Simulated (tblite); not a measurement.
## C4H8FN: relaxed scan

The run: relaxed scan of C4H8FN. Method and program: GFN2-xTB relaxed scan under a harmonic restraint, gas phase (tblite 0.8.0).

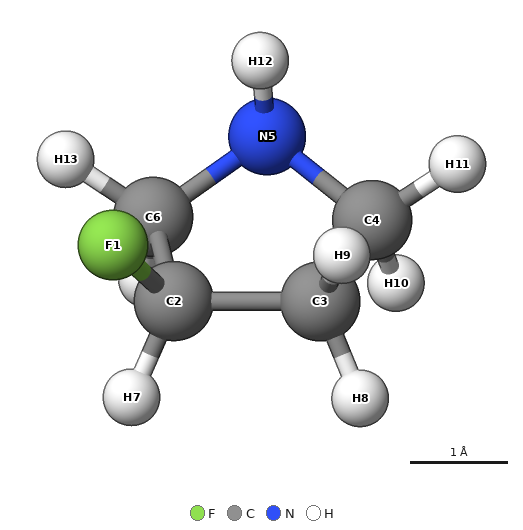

Figure 1. The structure (ball-and-stick view, seen at a tilt; atoms are numbered from 1 in the order of the input). Bond lengths as drawn: C–C 1.53 to 1.54 Å, C–F 1.38 Å, C–H 1.09 Å, C–N 1.45 Å and H–N 1.02 Å.

Summary

| quantity | value |
| --- | --- |
| outcome | converged |
| hardware | 1 CPU thread, shared host |
| wall time | 0.61 s |
| peak memory | 0.19 GiB |

Input file
```
{"job": {"xc": "GFN2-xTB", "basis": "xTB", "coordinate": [["t", [11, 3, 5, 4], 0.3333333333333333], ["t", [3, 5, 11, 4], 0.3333333333333333], ["t", [5, 11, 3, 4], 0.3333333333333333]], "kind": "drive"}, "charge": 0, "multiplicity": 1}
F      0.862750    -1.926071    -0.590847
C      0.279020    -1.072697     0.329897
C     -1.036089    -0.513813    -0.227002
C     -0.802308     1.012591    -0.266599
N      0.636584     1.208530    -0.334121
C      1.172362     0.169830     0.527784
H      0.160855    -1.664466     1.241727
H     -1.891257    -0.784085     0.387436
H     -1.187961    -0.910539    -1.231122
H     -1.154361     1.466628     0.664717
H     -1.302141     1.498621    -1.102611
H      0.954654     1.049125    -1.286588
H      2.215562    -0.043434     0.300791
H      1.091652     0.509309     1.564369
```

The first line tells a small driver script what to run in tblite; the rest is the geometry in Å.

Launched with:
```bash
OMP_NUM_THREADS=1 python <driver script> task.json out
```

Log
```
point  coordinate     E/eV
  0     30.300     -552.33882
  1     20.800     -552.20920
  2     10.400     -552.10419
  3     -0.200     -552.07892
  4    -10.500     -552.12566
  5    -20.400     -552.21390
  6    -29.400     -552.29050
  7    -37.200     -552.29120
```

Hardware: one thread of Arm Neoverse V2. The machine was shared with other jobs.
